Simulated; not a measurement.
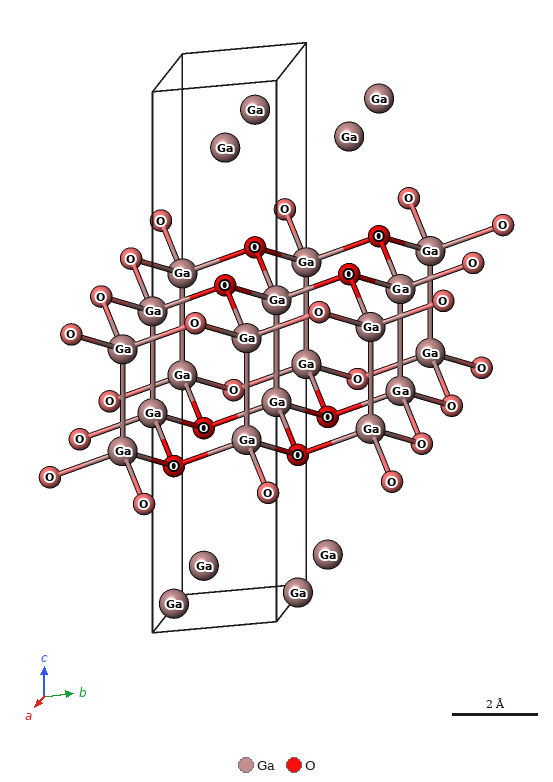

Fig. 1: The structure as given in the input (ball-and-stick view of the cell of the calculation, repeated 2 × 2 × 1, seen slightly off an axis; neighbours outside the cell are drawn fainter). An atom can appear more than once, as a periodic image.

# Ga2O: optical-spectrum calculation

The run: optical-spectrum calculation of Ga2O (P-3m1, 6 atoms in the cell). Method and program: DFT PBE, scalar-relativistic, plane waves, PAW, no spin polarisation.

It belongs to a series of runs on one base structure; here: independent-particle dielectric function.

## Input
```yaml
crystal:
  lattice:
    - [3.0552007146, 0.0, 0.0]
    - [-1.5276003573, 2.6458814325, 0.0]
    - [0.0, 0.0, 13.39748682]
  atoms:
    - { symbol: Ga, position: [0.0, 0.0, 0.4059439932] }
    - { symbol: Ga, position: [0.0, 0.0, 0.5940560068] }
    - { symbol: Ga, position: [0.6666666667, 0.3333333333, 0.0937134107] }
    - { symbol: Ga, position: [0.3333333333, 0.6666666667, 0.9062865893] }
    - { symbol: O, position: [0.6666666667, 0.3333333333, 0.3481275516] }
    - { symbol: O, position: [0.3333333333, 0.6666666667, 0.6518724484] }
basis:
  ecutwfc: 420
kpoints:
  mp_grid: { grid: [12, 12, 4] }
hamiltonian:
  xc: pbe
scf:
  occupations: { method: fermi_dirac, width: 0.15 }
  n_extra_bands: 24
output:
  eigenvalues: true
  optics: { e_range: [0, 14], sigma: 0.1, nscf_kmesh: { grid: [24, 24, 6] } }
checkpoint:
  read: start.run
  write: ck
  compress: false
  write_wavefunctions: false
  write_every: 100000
```

Machine: 2 threads of Oxide Virtual Turin-like (Zen 5), 32 GiB of memory available, shared host.

Launched with:
```bash
dft run input.yaml --threads 2 --pin off --max-ram 6144MiB --backend cpu --events-out ev --progress --plain --runs-dir out
```

## The program's output
```
Warning: checkpoint.read: basis.xc_grid differs: saved 2, current 1 (points along each axis for each point of the dense box; where the key is left out runs that use forces, runs that use the stress, dielectric runs by a finite field, finite-displacement phonons, runs of phonons.displacement_patterns under a GGA or a meta-GGA, phonons by method: dfpt, dielectric runs by the response, runs on support functions, runs on PAW files under a meta-GGA or a hybrid on one, runs at kind: all_electron or under a hybrid on a GGA, runs under a text's formulas of a gradient, and runs on PAW files that evaluate rPW86 or Becke's exchange or LYP's correlation can take a finer level, which can go by the root key accuracy; a number is taken as typed: the saved number, typed, holds this deck to the state's level, where the deck is accepted there); the SCF iterates at this deck's level from the saved density; a trajectory continued from that state goes on on another energy surface; basis.xc_grid: 2, typed and accepted, keeps it on the saved one
scf.n_extra_bands = 24 over 32 filled bands (N_el = 64.0): the run solves 56 bands
Engine: dft, x86_64-unknown-linux-gnu
Pseudopotentials: kind: paw
Pseudopotential: Ga, paw, valence charge 13, recommended cutoff 420 eV (normal), Ga.paw
Pseudopotential: O, paw, valence charge 6, recommended cutoff 420 eV (normal), O.paw
Functional definition: PBE
  parameter kappa = 0.804
  parameter beta = 0.06672455060314922
  exchange = pbe_x(kappa = kappa, mu = beta*pi^2/3)
  correlation = pbe_c(beta = beta)
Crystal: 6 atoms, lattice volume = 108.301 Å³
Basis set: ecut = 420 eV, 2061 PW (Γ)
Bands: 56, of which v1, the nominal top of the filled ones, is band 32 counted from 1 (31 counted from 0)
Symmetry: 12 space group operations
Space group: P-3m1 (ITA 164), of the structure as read, at distance tolerance 4.8e-5 Å
k-points: 69 of 576
Non-local potential: Ga, projectors of the file, l = 0: 2, l = 1: 2, l = 2: 3, l = 3: 1
Non-local potential: O, projectors of the file, l = 0: 2, l = 1: 2, l = 2: 1
PAW form: soft (Blöchl's): semilocal exchange-correlation on the pseudo side does not see the compensation charge
PAW one-centre angular grid: Ga, 590 points (default); XC on 64 Gauss nodes
PAW one-centre angular grid: O, 110 points (default); XC on 64 Gauss nodes
Initial density: read from a saved state, or passed on in memory by an earlier SCF of this step, an earlier step, the calling program or the single point that the run made first
Initial wavefunctions: pseudopotential atomic-orbital guess
Functional: x = pbe(κ = 0.804, μ = 0.2195149727645171), c = pbe(β = 0.06672455060314922)
iter 1 solved again at ethr=5.20e-8 eV; its pass at ethr=3.10e-3 eV (dr2=3.33e-5 eV) is discarded
SCF iter   1: F=—  HF=-16267.245765 eV  |F-HF|=—  |Δ(HF+E_count)|=         —  Δρ=4.86e-7  dr2=9.56e-11  ethr=5.20e-8  ⟨swp⟩=5.1  Hψ=27304  notcnv=0  defer=1
eigensolver tolerance schedule: the retry pair's looser diagonalisation over-reported the residual by 348271.98 of it (diagonalisation noise at an unbounded share of the residual, at the tolerance the schedule requests for it); recorded, not acted on — ethr = c·dr2/N_el stays at c = 1.0e-1
preconditioner: auto → LDOS  [metal: Δε(μ)=0.093 eV  Ē_g=21.591 eV  σ=0.150 eV  W_gap=0.15  n_scr=28 (ndim 8)  ℏωp=28.5 eV  f_vac=0.114  D(μ)=1.18/eV (n_scr^D=4)  β→1.0]
SCF iter   2: F=—  HF=-16267.245765 eV  |F-HF|=—  |Δ(HF+E_count)|=   8.40e-8  Δρ=2.78e-7  dr2=1.00e-10  ethr=1.00e-12  ⟨swp⟩=3.0  Hψ=6871  notcnv=0  defer=1
SCF iter   3: F=—  HF=-16267.245765 eV  |F-HF|=—  |Δ(HF+E_count)|=  7.28e-12  Δρ=2.15e-7  dr2=6.22e-11  ethr=1.00e-12  ⟨swp⟩=1.5  Hψ=3834  notcnv=0  defer=1
SCF iter   4: F=-16267.245765 eV  HF=-16267.245765 eV  |F-HF|=7.28e-12  |Δ(HF+E_count)|=  7.28e-12  Δρ=6.40e-8  dr2=4.80e-12  ethr=1.00e-12  ⟨swp⟩=6.2  Hψ=13912  notcnv=0
SCF 1 converged in 4 iterations: F = -16267.245765 eV  dr2 = 4.80e-12
  greatest PAW one-centre occupation: 0.996 electrons in one spin orbital (limit 2), on the Ga atom at site 1 (counted from 0), in its partial waves of l = 2
```

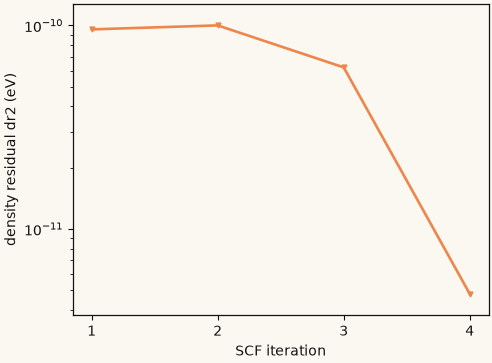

Fig. 2: Convergence of the self-consistent field: density residual dr2 against the SCF iteration. The residual falls almost steadily, with no more than small rises.

```
NSCF: frozen V_eff on 340 k-points
Optics k sum: 0 of 340 k-points
Optics k sum: 17 of 340 k-points
Optics k sum: 34 of 340 k-points
Optics k sum: 51 of 340 k-points
Optics k sum: 68 of 340 k-points
Optics k sum: 85 of 340 k-points
Optics k sum: 102 of 340 k-points
Optics k sum: 119 of 340 k-points
Optics k sum: 136 of 340 k-points
Optics k sum: 153 of 340 k-points
Optics k sum: 170 of 340 k-points
Optics k sum: 187 of 340 k-points
Optics k sum: 204 of 340 k-points
Optics k sum: 221 of 340 k-points
Optics k sum: 238 of 340 k-points
Optics k sum: 255 of 340 k-points
Optics k sum: 272 of 340 k-points
Optics k sum: 289 of 340 k-points
Optics k sum: 306 of 340 k-points
Optics k sum: 323 of 340 k-points
Optics k sum: 340 of 340 k-points
Optics k sum: 0 of 340 k-points
Optics k sum: 17 of 340 k-points
Optics k sum: 34 of 340 k-points
Optics k sum: 51 of 340 k-points
Optics k sum: 68 of 340 k-points
Optics k sum: 85 of 340 k-points
Optics k sum: 102 of 340 k-points
Optics k sum: 119 of 340 k-points
Optics k sum: 136 of 340 k-points
Optics k sum: 153 of 340 k-points
Optics k sum: 170 of 340 k-points
Optics k sum: 187 of 340 k-points
Optics k sum: 204 of 340 k-points
Optics k sum: 221 of 340 k-points
Optics k sum: 238 of 340 k-points
Optics k sum: 255 of 340 k-points
Optics k sum: 272 of 340 k-points
Optics k sum: 289 of 340 k-points
Optics k sum: 306 of 340 k-points
Optics k sum: 323 of 340 k-points
Optics k sum: 340 of 340 k-points
Optics k sum: 0 of 340 k-points
Optics k sum: 17 of 340 k-points
Optics k sum: 34 of 340 k-points
Optics k sum: 51 of 340 k-points
Optics k sum: 68 of 340 k-points
Optics k sum: 85 of 340 k-points
Optics k sum: 102 of 340 k-points
Optics k sum: 119 of 340 k-points
Optics k sum: 136 of 340 k-points
Optics k sum: 153 of 340 k-points
Optics k sum: 170 of 340 k-points
Optics k sum: 187 of 340 k-points
Optics k sum: 204 of 340 k-points
Optics k sum: 221 of 340 k-points
Optics k sum: 238 of 340 k-points
Optics k sum: 255 of 340 k-points
Optics k sum: 272 of 340 k-points
Optics k sum: 289 of 340 k-points
Optics k sum: 306 of 340 k-points
Optics k sum: 323 of 340 k-points
Optics k sum: 340 of 340 k-points
SCF converged after 4 iterations
Free energy (F): -16267.245765 eV
Harris-Foulkes:  -16267.245765 eV  (|F-HF|=7.28e-12)
Internal energy: -16267.156985 eV  (E = F + TS)
E sigma→0 (E₀):  -16267.201375 eV
Entropy (-TS):   -0.088780 eV (-14.797 meV/atom)
Fermi energy:    7.360341 eV
--- Per-component energies (eV) ---
  E_band       = -319.371239
  E_kinetic    = 807.208191
  E_local      = -10041.245945  (includes V_loc(G=0)·N_el)
  E_nonlocal   = 1795.554088
  E_hartree    = 4624.771086
  E_xc         = -421.192649
  E_vxc        = -416.178396  (∫ρ·V_xc dr)
  E_paw        = -8270.168048  (= ΣΔE_a)
  E_vpaw       = -1714.255973  (= ΣTr[D̂ρ^β])
  E_aug_tail   = 0.004538  (compensation charges beyond the density's cutoff)
  E_ewald      = -4762.088245
  E_smearing   = -0.088780  (= −TS)
  E_closure    = -0.000000  (closes the sum)
  Σ components = -16267.245765   (vs F -16267.245765, Δ=0.00e0)
--- Band table (eV; the first three rows and the last of 69) ---
  k-point 0: bands = ["-13.5486", "-13.4889", "-8.4698", "-8.4698", "-8.4603", "-8.4603", "-8.3663", "-8.1997", "-8.1997", "-8.0805", "-8.0805", "-8.0217", "-7.5414", "-7.5154", "-7.4620", "-7.4620", "-7.4592", "-7.4592", "-7.3948", "-7.3948", "-7.3472", "-7.3472", "-2.2399", "-1.6071", "0.3501", "1.6569", "3.2713", "3.2713", "3.2974", "3.2974", "4.1609", "6.0060", "6.7592", "9.9424", "10.7422", "14.5216", "15.7224", "16.0564", "16.0564", "17.2655", "17.2655", "17.9078", "17.9078", "18.3795", "18.3795", "19.1293", "20.7717", "21.4750", "22.0641", "22.3808", "22.3808", "22.4604", "22.4604", "22.8399", "23.1216", "23.4438"]
  k-point 1: bands = ["-13.5486", "-13.4889", "-8.4698", "-8.4698", "-8.4603", "-8.4603", "-8.3663", "-8.1997", "-8.1997", "-8.0805", "-8.0805", "-8.0217", "-7.5414", "-7.5154", "-7.4620", "-7.4620", "-7.4592", "-7.4592", "-7.3948", "-7.3948", "-7.3472", "-7.3472", "-2.2349", "-1.6195", "0.3899", "1.5914", "3.2711", "3.2711", "3.2971", "3.2971", "4.2947", "5.7136", "7.0035", "9.7242", "10.9688", "14.2138", "16.0563", "16.0563", "16.1395", "17.2659", "17.2659", "17.9074", "17.9074", "18.3794", "18.3794", "18.8174", "20.7847", "21.4343", "22.0933", "22.3675", "22.3675", "22.4807", "22.4807", "22.7939", "23.4041", "23.4041"]
  k-point 2: bands = ["-13.5486", "-13.4889", "-8.4698", "-8.4698", "-8.4603", "-8.4603", "-8.3663", "-8.1997", "-8.1997", "-8.0805", "-8.0805", "-8.0217", "-7.5415", "-7.5154", "-7.4620", "-7.4620", "-7.4592", "-7.4592", "-7.3948", "-7.3948", "-7.3472", "-7.3472", "-2.2297", "-1.6317", "0.4331", "1.5248", "3.2710", "3.2710", "3.2968", "3.2968", "4.4632", "5.4510", "7.1882", "9.5509", "11.1516", "13.9777", "16.0562", "16.0562", "16.5347", "17.2663", "17.2663", "17.9070", "17.9070", "18.3792", "18.3792", "18.4655", "20.7941", "21.4085", "22.1068", "22.3582", "22.3582", "22.4971", "22.4971", "22.7829", "23.3685", "23.3685"]
  k-point 68: bands = ["-12.8673", "-12.8673", "-8.3748", "-8.3748", "-8.3236", "-8.2105", "-8.2105", "-8.1766", "-8.1766", "-7.9693", "-7.5134", "-7.5064", "-7.5064", "-7.4898", "-7.4898", "-7.4053", "-7.4053", "-7.4021", "-7.3925", "-7.3754", "-7.3503", "-7.3503", "-1.1180", "-0.6137", "0.3648", "0.3648", "2.7108", "2.7108", "4.4464", "4.4464", "5.1264", "6.2366", "7.6126", "7.6126", "8.4680", "9.4686", "9.4686", "11.7430", "12.0978", "12.0978", "14.2807", "14.5962", "14.6996", "14.6996", "16.6393", "16.6393", "17.0039", "18.1400", "20.2137", "20.2137", "21.5001", "21.5001", "23.0779", "23.8400", "23.8429", "23.8429"]
```

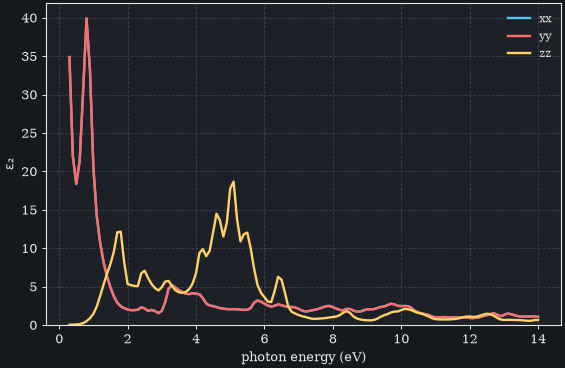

Fig. 3: Imaginary part of the dielectric function from interband transitions of independent particles. Its largest value, about 27 on average over the axes, is at 0.8 eV.

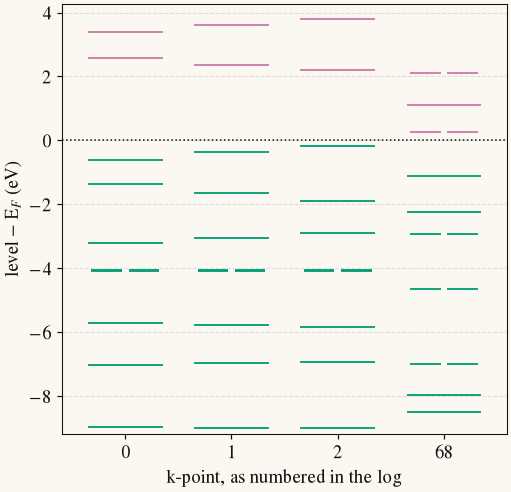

Fig. 4: Kohn–Sham levels near the Fermi level (dotted) at the few k-points that the log prints; levels within 0.02 eV of each other stand side by side. The system is metallic on the full mesh.

## Key numbers

| quantity | value |
| --- | --- |
| outcome | converged |
| space group (tolerance 0.01 Å) | P-3m1 (164) |
| electrons treated | 64 |
| free energy | −16267.2458 eV |
| Fermi energy | 7.360 eV |
| gap on the k-point mesh | none (metallic) |
| wall time | 23 min (CPU time 32 min) |
| peak memory | 4.9 GiB |

## Notes

Results for this metal are sensitive to the k-point mesh. Warnings of the run: the optical spectrum is taken on partly filled bands.
